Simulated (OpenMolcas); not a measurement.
# CCSD/def-SVP run of [SiPH6]+ (SMILES [SiH3][PH3+])

What is the vertical singlet–triplet gap of [SiPH6]+ at CCSD/def-SVP? 

Program for the calculation: OpenMolcas 26.06.

8 further runs of the same task are left out: 8 set aside as unsound or not needed.

## Step 1: The molecule

[SiPH6]+: 8 atoms, total charge +1, spin state singlet. SMILES: `[SiH3][PH3+]`. The shape is that of a GFN2-xTB optimisation.

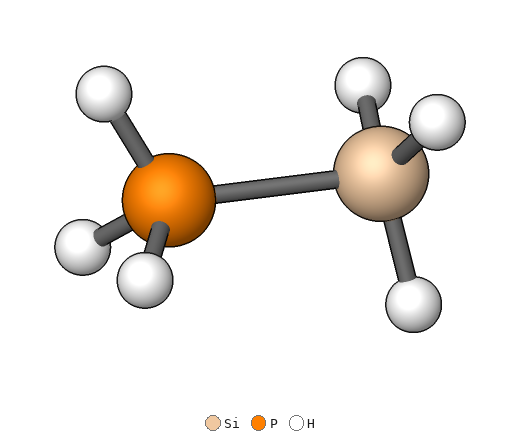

Viewed from a chosen angle; silicon light orange, phosphorus orange, hydrogen white.

## Step 2: A single-point energy at CCSD/def-SVP

Contents of run.inp:

```
>>> EXPORT MOLCAS_PRINT=2

&GATEWAY
  XBAS
  Si.def-SVP
  P.def-SVP
  H.def-SVP
  End of Basis
  ZMAT
  Si1
  P2 1 2.357267
  H3 1 1.460429 2 100.28312
  H4 1 1.460324 3 116.92636 2 -107.3724
  H5 1 1.460488 4 116.87818 3 145.55939
  H6 2 1.377641 1 118.07173 4 -60.5884
  H7 2 1.377853 6 99.66714 1 128.85392
  H8 2 1.377866 6 99.66474 7 101.6377
  End of ZMAT

&SEWARD

&SCF
  Charge=1
  PrOrbitals=1 2

&RASSCF
  FileOrb=$Project.ScfOrb
  Spin=1
  Nactel=0 0 0
  Inactive=17
  Ras2=0
  OutOrbitals=Canonical
  OrbListing=Nothing

&MOTRA
  JobIph
  Frozen=10

&CCSDT
  CCSD
  Iterations=50
  Extrapolation=5 4
```

Launch:

```
$ export MOLCAS_MEM=1860
$ pymolcas run.inp > run.log
```

What it wrote:

```text
--- Start Module: gateway ---
[...]
--- Stop Module: gateway /rc=_RC_ALL_IS_WELL_ ---
[...]
      Basis functions           66
[...]
       Convergence after  11 Iterations
[...]
::    Total SCF energy                               -632.7050322418
[...]
      Total spin, S                                     0.0000000000
[...]
      Number of active orbitals                  0
[...]
      Spin quantum number                      0.0
[...]
      Active orbitals                            0
[...]
      Number of CSFs                             1
[...]
      Number of root(s) required                 1
[...]
      Convergence after  4 iterations
[...]
      Natural orbitals and occupation numbers for root  1
      ************************************************************************************************************************
      *                                                    Final results                                                     *
      ************************************************************************************************************************
[...]
::    RASSCF root number  1 Total energy:   -632.70503224
[...]
      Total electronic charge=   34.000000
      Total            charge=    1.000000
[...]
      Dipole Moment (debye):
      Origin of the operator (angstrom)=    0.0000    0.0002    1.2510
                   X= -3.4944E-04               Y= -3.3330E-03               Z=  1.1901E+00           Total=  1.1901E+00
      Center of Charge (angstrom)
[...]
--- Start Module: motra ---
[...]
      *** WARNING: Default frozen orbitals is overwritten by user input.
      *** Default values:   7
[...]
--- Stop Module: motra /rc=_RC_ALL_IS_WELL_ ---
--- Start Module: ccsdt ---
[...]
      Convergence after                    13  Iterations
      Total energy (diff) :    -632.97977451      -0.00000004
[...]
--- Stop Module: ccsdt /rc=_RC_ALL_IS_WELL_ ---
[...]
```

It took 8.1 s on 1 thread of Intel Xeon Platinum 8375C at 2.90GHz (Ice Lake), shared host; peak memory 0.4 GiB.

## Step 3: The triplet, same level

Contents of run.input:

```
&GATEWAY
XBAS
Si.def-SVP
P.def-SVP
H.def-SVP
End of Basis
ZMAT
Si1
P2 1 2.357267
H3 1 1.460429 2 100.28312
H4 1 1.460324 3 116.92636 2 -107.3724
H5 1 1.460488 4 116.87818 3 145.55939
H6 2 1.377641 1 118.07173 4 -60.5884
H7 2 1.377853 6 99.66714 1 128.85392
H8 2 1.377866 6 99.66474 7 101.6377
End of ZMAT
&SEWARD
&SCF
UHF
Charge=1
Spin=3
PrOrbitals=1 2
&RASSCF
FileOrb=$Project.UnaOrb
Spin=3
Nactel=2 0 0
Inactive=16
Ras2=2
OutOrbitals=Canonical
OrbListing=Nothing
&MOTRA
JobIph
Frozen=10
&CCSDT
CCSD
Iterations=50
Extrapolation=5 4
```

Launch:

```
$ export MOLCAS_MEM=1860
$ pymolcas run.input > run.log
```

What it wrote:

```text
--- Start Module: gateway ---
[...]
--- Stop Module: gateway /rc=_RC_ALL_IS_WELL_ ---
[...]
      Basis functions           66
[...]
       Convergence after  26 Iterations
[...]
::    Total SCF energy                               -632.4017941718
[...]
      Total spin, S                                     1.0043477893
[...]
      Number of active orbitals                  2
[...]
      Spin quantum number                      1.0
[...]
      Active orbitals                            2
[...]
      Number of CSFs                             1
[...]
      Number of root(s) required                 1
[...]
      Convergence after 21 iterations
[...]
      printout of CI-coefficients larger than  0.05 for root  1
      energy=    -632.397383
      conf/sym  11     Coeff  Weight
             1  uu   1.00000 1.00000
      Natural orbitals and occupation numbers for root  1
      sym 1:   1.000000   1.000000
      ************************************************************************************************************************
      *                                                    Final results                                                     *
[...]
::    RASSCF root number  1 Total energy:   -632.39738280
[...]
      Total electronic charge=   34.000000
      Total            charge=    1.000000
[...]
      Dipole Moment (debye):
      Origin of the operator (angstrom)=    0.0000    0.0002    1.2510
                   X= -2.0142E-03               Y=  3.9413E-02               Z=  4.7303E+00           Total=  4.7304E+00
      Center of Charge (angstrom)
[...]
--- Start Module: motra ---
[...]
      *** WARNING: Default frozen orbitals is overwritten by user input.
      *** Default values:   7
[...]
--- Stop Module: motra /rc=_RC_ALL_IS_WELL_ ---
--- Start Module: ccsdt ---
[...]
      Convergence after                    23  Iterations
      Total energy (diff) :    -632.67863095      -0.00000000
[...]
--- Stop Module: ccsdt /rc=_RC_ALL_IS_WELL_ ---
[...]
```

Run time: 15 s. Hardware: 1 thread of Intel Xeon Platinum 8375C at 2.90GHz (Ice Lake), shared host; peak memory 0.41 GiB.

## Step 4: Results

Level: CCSD/def-SVP, 10 core orbitals frozen.

```
                                             quantity          value
                                singlet: total energy  -632.97977 Eh
         singlet: HOMO energy (Hartree–Fock orbitals)      -18.70 eV
         singlet: LUMO energy (Hartree–Fock orbitals)       -2.18 eV
       singlet: HOMO–LUMO gap (Hartree–Fock orbitals)       16.52 eV
singlet: correlation energy (10 core orbitals frozen)     -274.7 mEh
                                triplet: total energy  -632.67863 Eh
     vertical energy of the triplet above the singlet       8.195 eV
```

**Reading.** At this shape the triplet lies 8.19 eV (189 kcal/mol) above the singlet.
